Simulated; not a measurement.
**KLuSeS (built on the sites of a database entry of KLuS2): the cell at rest**

Aim: bring KLuSeS (built on the sites of a database entry of KLuS2) to small forces and stress, as phonons need.

Main program and level: unnamed code; DFT PBEsol, scalar-relativistic, plane waves, PAW.

The structure was built from a prototype and need not be the compound's stable phase.

## 1. The starting structure

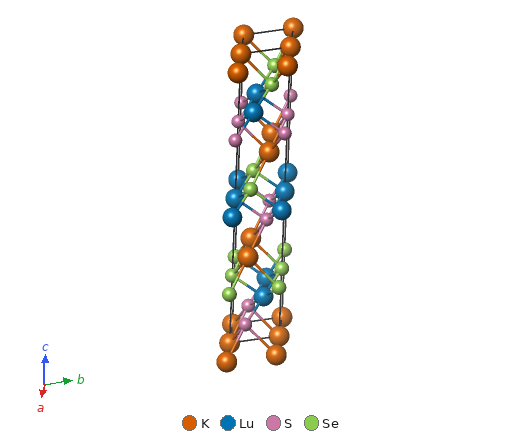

The cell as given, slightly off an axis (potassium orange, lutetium blue, sulfur pink, selenium green). 2×1×1 cells are drawn. This picture shows the conventional cell, with its axes. Bonds to atoms that aren't drawn are left out. Some periodic images of atoms are drawn too.

## 2. A coarse first look

A quick single point on a coarse mesh tells whether the cell has a gap and how far it is from rest, which sets the k mesh and smearing that follow.

input.yaml reads:

```yaml
crystal:
  lattice:
    - [1.99173, 1.14993, 7.35396]
    - [-1.99173, 1.14993, 7.35396]
    - [0.0, -2.29985, 7.35396]
  atoms:
    - { symbol: K, position: [0.0, 0.0, 0.0] }
    - { symbol: Lu, position: [0.5, 0.5, 0.5] }
    - { symbol: S, position: [0.23369, 0.23369, 0.23369] }
    - { symbol: Se, position: [0.76631, 0.76631, 0.76631] }
kpoints:
  mp_grid: { grid: [6, 6, 6] }
hamiltonian:
  xc: pbesol
scf:
  occupations: { method: gaussian, width: 0.1 }
output:
  forces: true
  stress: true
  eigenvalues: true
```

The run is started by

```sh
> dft run input.yaml --threads 8 --pin off --max-ram 14336MiB --backend cpu --events-out ev --progress --plain --runs-dir out
```

Numbers of over 12 decimals in the logs are rounded to 6 here.

The log of the run:

```text
[...]
k-point 0: bands = [... 24 lower, 6.0004, 7.4411, 7.8304, 7.8304, 11.0265, 11.1984, 11.1984, 11.2123, ... 1 higher]
  k-point 1: bands = [... 24 lower, 6.0895, 6.5954, 7.4510, 7.4628, 10.8514, 11.4975, 11.7835, 12.2876, ... 1 higher]
  k-point 2: bands = [... 24 lower, 5.7229, 6.2124, 6.9478, 6.9790, 10.3675, 12.4866, 12.5785, 12.6666, ... 1 higher]
  k-point 31: bands = [... 24 lower, 6.0514, 6.4803, 7.7047, 7.7047, 11.2020, 11.2664, 11.2664, 12.2652, ... 1 higher]
[key lines of the parts left out:]
SCF converged after 8 iterations
Free energy (F): -22443.723792 eV
Fermi energy:    8.790000 eV
P = ⅓ Tr σ = 0.6806 GPa (6.806 kbar)
```

It took 1.6 s on 8 threads of Arm Neoverse V2, shared host; peak memory 0.49 GiB.

This step gave:

* pressure: 0.6806 GPa
* gap on the k-mesh: 1.921 eV
* volume per atom: 25.26 Å³
* direct gap on mesh: 2.859 eV

The coarse mesh shows a gap of 1.92 eV and a pressure of 0.7 GPa.

## 3. Rough relaxation

A rough relaxation comes first, because large forces or stress need no tight tolerances yet.

input.yaml, as its differences from that of step 2:

```diff
@@ -20 +20,6 @@
   eigenvalues: true
+relax:
+  adjacent_minimum: "off"
+  f_tol: 0.05
+  max_steps: 80
+  cell: { stress_tol: 0.5 }
```

The log of the run:

```text
[...]
Crystal: 4 atoms, lattice volume = 101.059 Å³
Basis set: ecut = 420 eV, 1987 PW (Γ), FFT grids on a1−a3, a2−a3, a3, exchange–correlation on 54×54×108 points (8 copies of the dense FFT grid, shifted against one another)
Bands: 34, of which v1, the nominal top of the filled ones, is band 28 counted from 1 (27 counted from 0)
Symmetry: 6 space group operations
[...]
cell:  # Å, volume = 101.9467 Å³
    - [2.000511, 1.154997, 7.353611]
    - [-2.000511, 1.154997, 7.353611]
    - [8.116807924080827e-19, -2.309990, 7.353612]
  atoms:
    - { symbol: K, position: [-0.00227592, -0.00227592, -0.00227592] }
    - { symbol: Lu, position: [0.503510, 0.503510, 0.503510] }
    - { symbol: S, position: [0.233302, 0.233302, 0.233302] }
    - { symbol: Se, position: [0.765464, 0.765464, 0.765464] }
[key lines of the parts left out:]
SCF converged after 5 iterations
Free energy (F): -22443.778178 eV
Fermi energy:    8.731046 eV
P = ⅓ Tr σ = -0.1032 GPa (-1.032 kbar)
```

Elapsed: 7.5 s, on 8 threads; peak memory 0.56 GiB; 52 s of CPU time.

Relaxation path:

```csv
step,energy less that of the first step (eV),largest force component (eV/Å),pressure (GPa),volume (Å³)
1,0.0000,1.0854,0.68,101.06
2,0.0801,1.6426,-0.63,102.54
3,-0.0543,0.0362,-0.10,101.95
4*,-0.0544,0.0362,-0.10,101.95
```

Relaxation steps marked * repeat the geometry before them on a plane-wave basis chosen anew for their cell, so energy and pressure can jump there. Relaxation step 2 was tried and not accepted.

The run keeps the 6 symmetry operations that it works with, so distortions that break them were not tested.

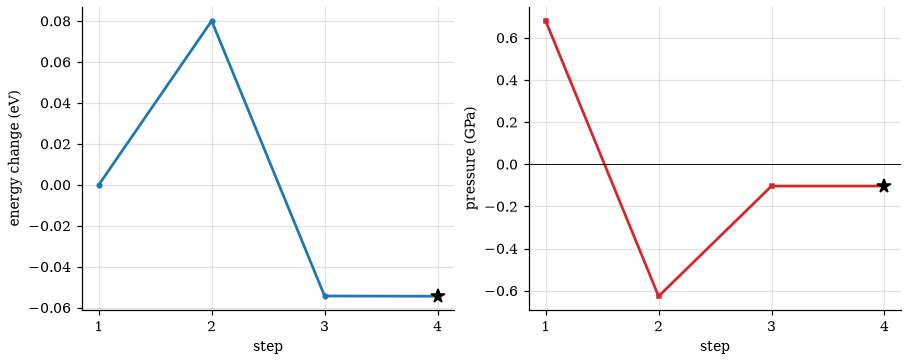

Energy and pressure along the relaxation. Stars mark steps on a basis chosen anew.

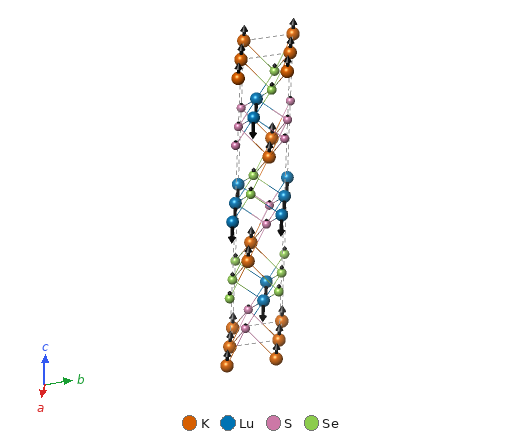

Displacements in the relaxation, exaggerated, measured against the changing cell; the longest in the cell stands for 0.08 Å. Bonds to atoms that aren't drawn are left out. 2×1×1 conventional cells are drawn. Some periodic images of atoms are drawn too.

```csv
"conventional cell, symmetrised",before,after,change
a (Å),3.983,4.001,+0.4 %
b (Å),3.983,4.001,+0.4 %
c (Å),22.062,22.061,-0.0 %
volume (Å³/atom),25.26,25.49,+0.9 %
```

The atoms that moved most (Å, as changes of fractional coordinates times the final cell):

```csv
atom,dx,dy,dz,length
Lu2,0.000,0.000,0.077,0.077
K1,0.000,0.000,-0.050,0.050
Se4,0.000,0.000,-0.019,0.019
S3,0.000,0.000,-0.009,0.009
```

The relaxed structure:

```xyz
4
Lattice="2.0005 1.1550 7.3536 -2.0005 1.1550 7.3536 0.0000 -2.3100 7.3536" Properties=species:S:1:pos:R:3 pbc="T T T"
K     0.0000    0.0000   -0.0502
Lu    0.0000    0.0000   11.1078
S     0.0000    0.0000    5.1468
Se    0.0000    0.0000   16.8868
```

Numbers from this step:

```
pressure           : -0.1032 GPa
gap on the k-mesh  : 1.860 eV
volume per atom    : 25.49 Å³
direct gap on mesh : 2.767 eV
```

In this step the volume went from 25.26 to 25.49 Å³/atom.

## 4. Relaxation

Harmonic phonons are second derivatives at a point where the forces vanish, and they are wanted at zero stress, so atoms and cell are relaxed first.

input.yaml reads:

```yaml
crystal:
  lattice:
    - [2.0005113759, 1.154997448, 7.3536112948]
    - [-2.0005113759, 1.154997448, 7.3536112948]
    - [0.0, -2.3099898962, 7.3536120801]
  atoms:
    - { symbol: K, position: [-0.0022759234, -0.0022759234, -0.0022759234] }
    - { symbol: Lu, position: [0.5035099017, 0.5035099017, 0.5035099017] }
    - { symbol: S, position: [0.2333019773, 0.2333019773, 0.2333019773] }
    - { symbol: Se, position: [0.7654640444, 0.7654640444, 0.7654640444] }
kpoints:
  mp_grid: { grid: [9, 9, 9] }
hamiltonian:
  xc: pbesol
scf:
  occupations: { method: gaussian, width: 0.02 }
output:
  forces: true
  stress: true
  eigenvalues: true
relax:
  adjacent_minimum: "off"
  f_tol: 0.005
  max_steps: 80
  cell: { stress_tol: 0.05 }
```

The log of the run:

```text
[...]
Crystal: 4 atoms, lattice volume = 101.947 Å³
Basis set: ecut = 420 eV, 1999 PW (Γ), FFT grids on a1−a3, a2−a3, a3, exchange–correlation on 54×54×108 points (8 copies of the dense FFT grid, shifted against one another)
Bands: 34, of which v1, the nominal top of the filled ones, is band 28 counted from 1 (27 counted from 0)
[... 1 set-up line as in the run before ...]
[...]
k-points: 85 of 729 (time reversal used)
[...]
SCF iter   1: F=—  HF=-22443.791439 eV  |F-HF|=—  |Δ(HF+E_count)|=         —  Δρ=4.01e-3  dr2=2.97e-2  ethr=1.77e-3  ⟨swp⟩=7.5  Hψ=14186  notcnv=0  defer=4
[...]
SCF iter   8: F=-22443.781255 eV  HF=-22443.781255 eV  |F-HF|=3.57e-9  |Δ(HF+E_count)|=   8.02e-7  Δρ=5.63e-6  dr2=5.41e-8  ethr=1.79e-10  ⟨swp⟩=12.0  Hψ=22698  notcnv=0
SCF 1 converged in 8 iterations: F = -22443.781255 eV  dr2 = 5.41e-8
[...]
relax step   1: F+E_penalty+E_count = -22443.78125461 eV  Δ(F+E_penalty+E_count) = +0.000e0 eV  max|allowed force component| = 3.380e-2 eV/Å  Δτ_max = 0.0000 Å  P = -0.120 GPa  Ω = 101.947 Å³  (8 SCF iters, dr2 threshold 1.00e-7 eV, accepted)
Crystal: 4 atoms, lattice volume = 101.557 Å³
Basis set: ecut = 420 eV, 1987 PW (Γ), FFT grids on a1−a3, a2−a3, a3, exchange–correlation on 54×54×108 points (8 copies of the dense FFT grid, shifted against one another)
[...]
SCF iter   7: F=-22443.782141 eV  HF=-22443.782141 eV  |F-HF|=1.76e-8  |Δ(HF+E_count)|=   8.74e-8  Δρ=3.82e-6  dr2=2.96e-8  ethr=4.07e-10  ⟨swp⟩=8.8  Hψ=18664  notcnv=0
SCF 2 converged in 7 iterations: F = -22443.782141 eV  dr2 = 2.96e-8
relax step   2: F+E_penalty+E_count = -22443.78214068 eV  Δ(F+E_penalty+E_count) = -8.861e-4 eV  max|allowed force component| = 5.273e-2 eV/Å  Δτ_max = 0.0070 Å  P = +0.019 GPa  Ω = 101.557 Å³  energy of the carried Pulay correction = +4.869e-5 eV  (7 SCF iters, dr2 threshold 2.28e-7 eV, accepted)
Crystal: 4 atoms, lattice volume = 101.638 Å³
[...]
SCF iter   6: F=-22443.782527 eV  HF=-22443.782527 eV  |F-HF|=7.51e-9  |Δ(HF+E_count)|=   5.06e-8  Δρ=6.63e-6  dr2=6.67e-8  ethr=3.10e-10  ⟨swp⟩=8.0  Hψ=18161  notcnv=0
SCF 3 converged in 6 iterations: F = -22443.782527 eV  dr2 = 6.67e-8
relax step   3: F+E_penalty+E_count = -22443.78252697 eV  Δ(F+E_penalty+E_count) = -3.863e-4 eV  max|allowed force component| = 1.348e-2 eV/Å  Δτ_max = 0.0054 Å  P = +0.051 GPa  Ω = 101.638 Å³  energy of the carried Pulay correction = +3.865e-5 eV  (6 SCF iters, dr2 threshold 1.74e-7 eV, accepted)
[...]
relax step   4: F+E_penalty+E_count = -22443.78254184 eV  Δ(F+E_penalty+E_count) = -1.488e-5 eV  max|allowed force component| = 2.077e-3 eV/Å  Δτ_max = 0.0009 Å  P = +0.009 GPa  Ω = 101.701 Å³  energy of the carried Pulay correction = +3.072e-5 eV  (6 SCF iters, dr2 threshold 1.14e-8 eV, accepted)
[...]
SCF iter   6: F=-22443.782513 eV  HF=-22443.782513 eV  |F-HF|=1.46e-11  |Δ(HF+E_count)|=  4.37e-11  Δρ=1.14e-7  dr2=3.13e-11  ethr=1.00e-12  ⟨swp⟩=6.3  Hψ=14425  notcnv=0
SCF 5 converged in 6 iterations: F = -22443.782513 eV  dr2 = 3.13e-11
relax step   5: F+E_penalty+E_count = -22443.78251343 eV  Δ(F+E_penalty+E_count) = +2.841e-5 eV  max|allowed force component| = 2.056e-3 eV/Å  Δτ_max = 0.0000 Å  P = +0.009 GPa  Ω = 101.701 Å³  stress off target by 1.04e-2 GPa  SCF on the basis re-selected at this cell (its energy is not comparable with the rows above)  (6 SCF iters)
basis re-selected at this cell: Δ(F+E_penalty+E_count) = +2.841e-5 eV, ΔP = -0.000 GPa vs the last step (what re-selecting the basis moved, of the pressure what is left beyond the Pulay correction that the steps carried, after the strain that the cell walked since its last selection, with what the two solves' SCF thresholds leave and, on support functions, any second-order correction that the steps lacked; it is no m [...]
SCF converged after 6 iterations
Free energy (F): -22443.782513 eV
[...]
Internal energy: -22443.782513 eV  (E = F + TS)
E sigma→0 (E₀):  -22443.782513 eV
Fermi energy:    8.783663 eV
[...]
--- Forces (eV/Å), atoms counted from 1 ---
  atom   1  K     -0.00000000    -0.00000000    -0.00172188
  atom   2  Lu     0.00000000    -0.00000000    -0.00201173
  atom   3  S      0.00000000     0.00000000     0.00167837
  atom   4  Se    -0.00000000     0.00000000     0.00205681
  max |Σ_I F_I| component: 1.57e-6 eV/Å
--- Stress (GPa, compression-positive) ---
        0.008803       0.000000       0.000000
        0.000000       0.008803       0.000000
        0.000000       0.000000       0.010365
  P = ⅓ Tr σ = 0.0093 GPa (0.093 kbar)
--- Band table (eV; the first three rows and the last of 85) ---
  k-point 0: bands = [... 24 lower, 5.8841, 7.3367, 7.8548, 7.8548, 10.8906, 11.1334, 11.1334, 11.1412, ... 2 higher]
  k-point 1: bands = [... 24 lower, 5.9201, 7.1378, 7.4090, 7.6669, 10.9503, 11.1547, 11.4242, 11.7173, ... 2 higher]
  k-point 2: bands = [... 24 lower, 5.9947, 6.0919, 7.2738, 7.3035, 10.5964, 11.6670, 12.0234, 12.4325, ... 2 higher]
  k-point 84: bands = [... 24 lower, 5.9544, 6.7674, 7.2277, 7.5868, 10.8649, 11.4545, 11.5805, 12.4018, ... 2 higher]
--- Relaxed structure (4 steps of the walk, 4 accepted, 1 SCFs on fresh bases) ---
[...]
cell:  # Å, volume = 101.7009 Å³
    - [1.992606, 1.150433, 7.394204]
    - [-1.992606, 1.150433, 7.394204]
    - [0, -2.300861, 7.394205]
  atoms:
    - { symbol: K, position: [-0.00229619, -0.00229619, -0.00229619] }
    - { symbol: Lu, position: [0.503404, 0.503404, 0.503404] }
    - { symbol: S, position: [0.233401, 0.233401, 0.233401] }
    - { symbol: Se, position: [0.765492, 0.765492, 0.765492] }
```

It took 21 s on 8 threads; peak memory 0.69 GiB; 2.6 min of CPU time.

Step by step:

| step | energy less that of the first step (eV) | largest force component (eV/Å) | pressure (GPa) | volume (Å³) |
| --- | --- | --- | --- | --- |
| 1 | 0.0000 | 0.0338 | -0.12 | 101.95 |
| 2 | -0.0009 | 0.0527 | 0.02 | 101.56 |
| 3 | -0.0013 | 0.0135 | 0.05 | 101.64 |
| 4 | -0.0013 | 0.0021 | 0.01 | 101.70 |
| 5* | -0.0013 | 0.0021 | 0.01 | 101.70 |

Relaxation steps marked * repeat the geometry before them on a plane-wave basis chosen anew for their cell, so energy and pressure can jump there.

The run keeps the 6 symmetry operations that it works with, so distortions that break them were not tested.

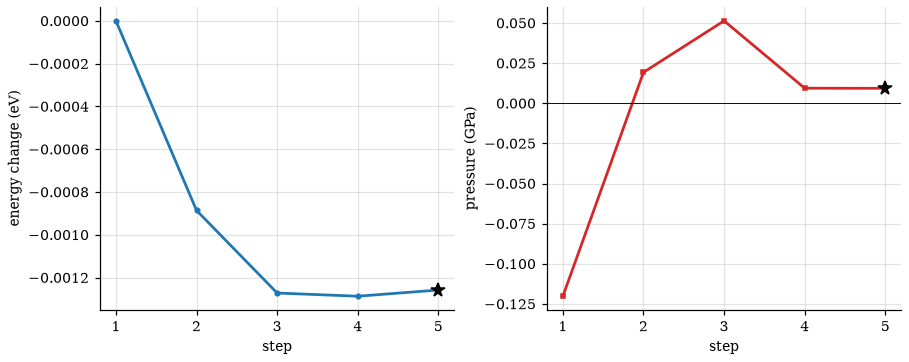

Energy and pressure along the relaxation. Stars mark steps on a basis chosen anew.

```csv
"conventional cell, symmetrised",before,after,change
a (Å),4.001,3.985,-0.4 %
b (Å),4.001,3.985,-0.4 %
c (Å),22.061,22.183,+0.6 %
volume (Å³/atom),25.49,25.43,-0.2 %
```

The relaxed structure:

```xyz
4
Lattice="1.9926 1.1504 7.3942 -1.9926 1.1504 7.3942 0.0000 -2.3009 7.3942" Properties=species:S:1:pos:R:3 pbc="T T T"
K     0.0000    0.0000   -0.0509
Lu    0.0000    0.0000   11.1668
S     0.0000    0.0000    5.1774
Se    0.0000    0.0000   16.9806
```

This step gave:

```
pressure           : 0.009324 GPa
gap on the k-mesh  : 1.858 eV
volume per atom    : 25.43 Å³
direct gap on mesh : 2.753 eV
```

In this step the volume went from 25.49 to 25.43 Å³/atom.

## 5. Tight relaxation

Phonons need a cell at rest on their own settings, so the relaxation is repeated with tight tolerances on forces and stress on the k mesh and occupations of the first response run.

input.yaml reads:

```yaml
crystal:
  lattice:
    - [1.9926056953, 1.1504331104, 7.3942038169]
    - [-1.9926056953, 1.1504331104, 7.3942038169]
    - [0.0, -2.3008611934, 7.3942045991]
  atoms:
    - { symbol: K, position: [-0.0022961936, -0.0022961936, -0.0022961936] }
    - { symbol: Lu, position: [0.5034040322, 0.5034040322, 0.5034040322] }
    - { symbol: S, position: [0.2334005359, 0.2334005359, 0.2334005359] }
    - { symbol: Se, position: [0.7654916255, 0.7654916255, 0.7654916255] }
kpoints:
  mp_grid: { grid: [9, 9, 9] }
hamiltonian:
  xc: pbesol
scf:
  occupations: { method: fixed }
output:
  forces: true
  stress: true
  eigenvalues: true
relax:
  adjacent_minimum: "off"
  f_tol: 0.001
  max_steps: 60
  cell: { stress_tol: 0.01 }
```

The log of the run:

```text
[...]
Crystal: 4 atoms, lattice volume = 101.701 Å³
Basis set: ecut = 420 eV, 1987 PW (Γ), FFT grids on a1−a3, a2−a3, a3, exchange–correlation on 54×54×108 points (8 copies of the dense FFT grid, shifted against one another)
Bands: 34, of which v1, the nominal top of the filled ones, is band 28 counted from 1 (27 counted from 0)
[... 1 set-up line as in the run before ...]
[...]
cell:  # Å, volume = 101.7234 Å³
    - [1.992708, 1.150492, 7.395078]
    - [-1.992708, 1.150492, 7.395078]
    - [0, -2.300979, 7.395079]
  atoms:
    - { symbol: K, position: [-0.00231814, -0.00231814, -0.00231814] }
    - { symbol: Lu, position: [0.503402, 0.503402, 0.503402] }
    - { symbol: S, position: [0.233406, 0.233406, 0.233406] }
    - { symbol: Se, position: [0.765510, 0.765510, 0.765510] }
[key lines of the parts left out:]
SCF converged after 6 iterations
Free energy (F): -22443.782516 eV
Fermi energy:    7.851942 eV
P = ⅓ Tr σ = -0.0003 GPa (-0.003 kbar)
```

It took 19 s on 8 threads; peak memory 0.69 GiB; 2.4 min of CPU time.

Little changed from the start: no atom moved by 0.005 Å and no cell edge by 0.1 %.

Numbers from this step:

```yaml
pressure: -2.88e-4 GPa
gap_on_the_k_mesh: 1.859 eV
direct_gap_on_mesh: 2.754 eV
```

The largest force component left is 0.099 meV/Å and the pressure is 0.000 GPa, within the tolerances set. The cell now holds 25.43 Å³/atom.

## 6. Summary of results

```yaml
space_group_after_relaxation_within_0p01_a: R3m
lattice_constant_a: 3.985 Å
lattice_constant_b: 3.985 Å
lattice_constant_c: 22.185 Å
volume_per_atom: 25.4 Å³
gap_on_the_k_mesh: 1.86 eV
```

In words: The largest force component left is 0.099 meV/Å and the pressure is 0.000 GPa, within the tolerances set. The cell now holds 25.43 Å³/atom. The relaxation keeps the symmetry of its start, so it says nothing on stability against lower symmetry. Spin-orbit coupling is left out, which can matter for the heavy elements here. The starting cell was built on a prototype and not taken from a measurement, so the phase need not exist.

[Logs are printed without paths, hosts, clocks, repeated set-up lines and the standing remarks that a program may print on its own settings, such as how far it seeks lower states.]

[Hosts, paths, dates, database ids (printed as entryN), source tags and the programs' standing remarks are cut or masked in the printed files.]
